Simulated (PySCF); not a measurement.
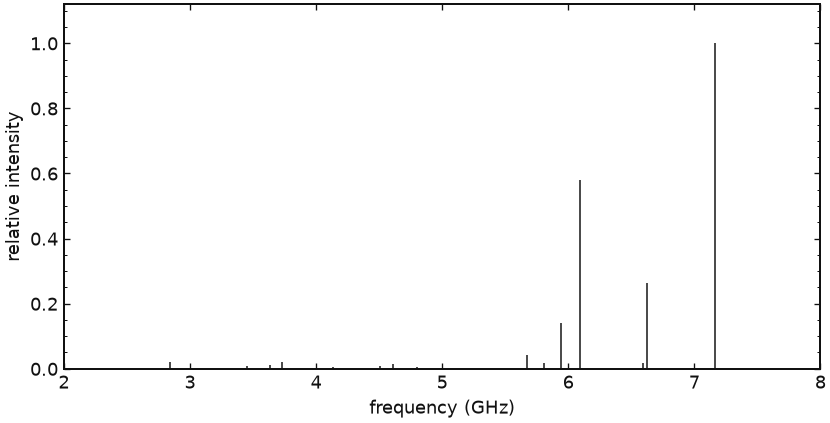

Simulated rotational absorption lines between 2 and 8 GHz at 3 K: rigid rotor with the equilibrium constants and dipole of one optimised conformer (PBE0-D3(BJ)/def2-SVP, PySCF), commonest isotopes; no centrifugal distortion, hyperfine structure, internal rotation or nuclear-spin weights; lines within 1 MHz of each other are summed.

### Which molecule gives this spectrum?
A. C₅H₇N (2-methyl-1h-pyrrole), SMILES Cc1ccc[nH]1
B. C₅H₁₁NO (N,N-dimethylpropionamide), SMILES CCC(=O)N(C)C
C. C₇H₅N (3-ethynylpyridine), SMILES C#Cc1cccnc1

Option A. Rotational constants A, B, C = 8.593, 3.446, 2.498 GHz, |μa|, |μb|, |μc| = 1.08, 1.83, 0.00 D.

Caveats: coarse grid, loose stop and no frequency check, small forces are noise and the end may be a saddle.

Cost: 3 timed runs behind this (PBE0-D3(BJ)/def2-SVP geometry optimisation; inputs of 13 to 18 atoms) needed 49 s to 2.2 min of wall time each, on one thread (processor not recorded).
